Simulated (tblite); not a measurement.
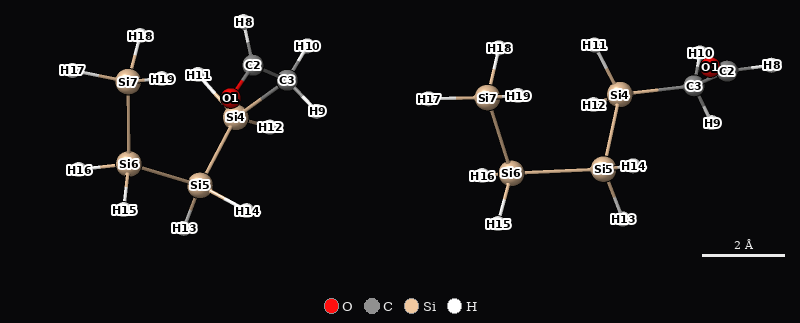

Two geometries of C2H12OSi4, drawn at one scale. One is the start of a relaxation, the other its converged end. The picture is a ball-and-stick view, seen at a tilt.

Level of theory: tblite 0.8.0, GFN2-xTB geometry optimisation, gas phase. 

Q: Which one is relaxed?

A: The left one is the relaxed one. Over 201 geometry steps the energy falls by 0.558 eV. H8 moves most after the best rigid fit: 3.43 Å. By element the largest moves are H 3.43 Å, O 2.10 Å, C 1.91 Å, Si 1.09 Å. Near-neighbour distances that change, for instance: O1–Si7 5.591 → 2.704 Å, C3–Si4 1.857 → 1.957 Å, C2–C3 1.501 → 1.446 Å, Si7–H19 1.494 → 1.459 Å. Among the angles between lasting bonds that change: Si5–Si4–H12 108.0° → 124.6°, C2–C3–Si4 116.9° → 101.8°, Si5–Si6–Si7 107.4° → 120.0°. Among other motions, groups turn about Si4–Si5 by about 95°, C2–C3 by about 70°, Si5–Si6 by about 25°.

Timing: the GFN2-xTB geometry optimisation behind this (19 atoms in its input) took 3.6 s of wall time on one thread of Arm Neoverse N1, with a peak memory of 0.18 GiB. The host was shared with other jobs.
